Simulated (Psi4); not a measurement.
# BHOF2 (difluorohydroxyborane): PBE0/cc-pVQZ-F12 (density fitting, sweep point 3)

What is the vertical ionisation energy of BHOF2 (difluorohydroxyborane) at PBE0/cc-pVQZ-F12 (density fitting, sweep point 3)? 

The calculation is run with Psi4 1.11.

### 1 The system as given

The species is BHOF2 (5 atoms), meant as a singlet with charge 0. As SMILES, `OB(F)F`. Geometry: relaxed at PBE0-D4/def2-TZVP.

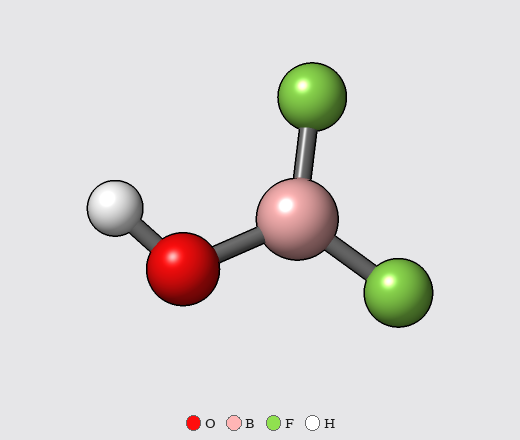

The structure, seen from a chosen angle (oxygen red, boron pink, fluorine green, hydrogen white).

### 2 The energy at PBE0/cc-pVQZ-F12 (density fitting, sweep point 3)

File bf2ho.inp:

```
memory 1600 mb

molecule system {
  0 1
  O      0.038630     1.000750     0.174310
  B      0.105760    -0.342460     0.137210
  F      0.731030    -0.986880     1.100700
  F     -0.439530    -1.051930    -0.843330
  H     -0.435890     1.380520    -0.568880
  symmetry c1
}

set globals {
  reference            rks
  puream               true
  scf_type             df
  dft_radial_points    99
  dft_spherical_points 590
}

result, w = energy('pbe0/cc-pVQZ-F12', return_wfn=True)
print_variables()
```

The run is started by

```console
$ psi4 -n 1 bf2ho.inp bf2ho.out
```

bf2ho.out:

```text
[...]
  Running in c1 symmetry.
[...]
  Nuclear repulsion =  112.725598717264262
[...]
  Multiplicity = 1
[...]
  Nalpha       = 16
  Nbeta        = 16
[...]
    Number of basis functions: 382
[...]
   @DF-RKS iter   1:  -300.19065934908451   -5.15587e-01   2.09852e-03 ADIIS/DIIS
[...]
   @DF-RKS iter   7:  -300.39114670638730   -5.87345e-07   9.11821e-07 DIIS
[...]
    Orbital Energies [Eh]
    ---------------------
    Doubly Occupied:
       1A    -24.788908     2A    -24.784286     3A    -19.250145
       4A     -6.904976     5A     -1.277427     6A     -1.248378
       7A     -1.090726     8A     -0.628635     9A     -0.591751
      10A     -0.558932    11A     -0.522846    12A     -0.485918
      13A     -0.462148    14A     -0.448794    15A     -0.416934
      16A     -0.396555
[...]
  @DF-RKS Final Energy:  -300.39114670638730
   => Energetics <=
    Nuclear Repulsion Energy =            112.7255987172642619
    One-Electron Energy =                -640.2687650154050516
    Two-Electron Energy =                 252.7601195286076461
    DFT Exchange-Correlation Energy =     -25.6080999368541775
    Empirical Dispersion Energy =           0.0000000000000000
    VV10 Nonlocal Energy =                  0.0000000000000000
    Total Energy =                       -300.3911467063873033
[...]
 Multipole Moments:
 ------------------------------------------------------------------------------------
     Multipole            Electronic (a.u.)      Nuclear  (a.u.)        Total (a.u.)
 ------------------------------------------------------------------------------------
 L = 1.  Multiply by 2.5417464519 to convert [e a0] to [Debye]
 Dipole X            :          0.2594082           -0.5864318           -0.3270236
 Dipole Y            :         -2.3280248            2.8269837            0.4989589
 Dipole Z            :          0.1723920           -0.6583888           -0.4859967
 Magnitude           :                                                    0.7694786
[...]
```

Run time: 83 s. Hardware: 1 thread of Intel Xeon at 2.70GHz, shared host; peak memory 1.3 GiB.

### 3 The doublet cation, same level

File bf2ho.inp:

```
memory 1600 MB

molecule {
  1 2
  O      0.038630     1.000750     0.174310
  B      0.105760    -0.342460     0.137210
  F      0.731030    -0.986880     1.100700
  F     -0.439530    -1.051930    -0.843330
  H     -0.435890     1.380520    -0.568880
  symmetry c1
}

set basis cc-pVQZ-F12
set reference uks
set puream true
set scf_type df
set dft_radial_points 99
set dft_spherical_points 590
set maxiter 100

energy_value, wavefunction = energy('pbe0', return_wfn=True)
```

The run is started by

```console
$ psi4 bf2ho.inp bf2ho.out -n 1
```

bf2ho.out:

```text
[...]
  Running in c1 symmetry.
[...]
  Nuclear repulsion =  112.725598717264262
[...]
  Multiplicity = 2
[...]
  Nalpha       = 16
  Nbeta        = 15
[...]
    Number of basis functions: 382
[...]
   @DF-UKS iter   1:  -299.72585735213278   -5.07846e-02   1.63520e-03 DIIS/ADIIS
[...]
   @DF-UKS iter  12:  -299.86813651490922   -4.57727e-07   6.73002e-07 DIIS
[...]
   @S^2 Observed:                7.573178511E-01
[...]
    Orbital Energies [Eh]
    ---------------------
    Alpha Occupied:
       1A    -25.160366     2A    -25.073424     3A    -19.652510
       4A     -7.231090     5A     -1.617279     6A     -1.539674
       7A     -1.465514     8A     -0.968550     9A     -0.924424
      10A     -0.885716    11A     -0.837957    12A     -0.824937
      13A     -0.805778    14A     -0.766224    15A     -0.739421
      16A     -0.733093
    Alpha Virtual:
      17A     -0.237192    18A     -0.229378    19A     -0.162821
      20A     -0.117039    21A     -0.111433    22A     -0.087147
      23A     -0.072733    24A     -0.059654    25A     -0.053905
[...]
  @DF-UKS Final Energy:  -299.86813651490922
   => Energetics <=
    Nuclear Repulsion Energy =            112.7255987172642619
    One-Electron Energy =                -629.8387524661239922
    Two-Electron Energy =                 242.5232120616836937
    DFT Exchange-Correlation Energy =     -25.2781948277331310
    Empirical Dispersion Energy =           0.0000000000000000
    VV10 Nonlocal Energy =                  0.0000000000000000
    Total Energy =                       -299.8681365149092244
[...]
 Multipole Moments:
 ------------------------------------------------------------------------------------
     Multipole            Electronic (a.u.)      Nuclear  (a.u.)        Total (a.u.)
 ------------------------------------------------------------------------------------
 L = 1.  Multiply by 2.5417464519 to convert [e a0] to [Debye]
 Dipole X            :          0.0498296           -0.5864318           -0.5366021
 Dipole Y            :         -1.4834667            2.8269837            1.3435170
 Dipole Z            :         -0.0799456           -0.6583888           -0.7383343
 Magnitude           :                                                    1.6242283
[...]
```

Run time: 3.6 min. Hardware: 1 thread of Intel Xeon at 2.70GHz, shared host; peak memory 1.4 GiB.

### 4 Outcome

At PBE0/cc-pVQZ-F12 (density fitting, sweep point 3):

| quantity | value |
| --- | --- |
| singlet BHOF2: total energy | -300.39115 Eh |
| singlet BHOF2: dipole moment | 1.96 D |
| singlet BHOF2: HOMO energy | -10.79 eV |
| singlet BHOF2: LUMO energy | -0.41 eV |
| singlet BHOF2: HOMO–LUMO gap | 10.38 eV |
| doublet cation: total energy | -299.86814 Eh |
| doublet cation: HOMO energy (highest over α and β) | -19.33 eV |
| doublet cation: LUMO energy (lowest over α and β) | -17.11 eV |
| doublet cation: ⟨S²⟩ | 0.757 |
| vertical ionisation energy (to the doublet cation) | 14.232 eV |

In words: Removing an electron at fixed nuclei costs 14.23 eV (328 kcal/mol). −ε(HOMO) before ionisation, 10.79 eV, is 3.44 eV below this ionisation energy.
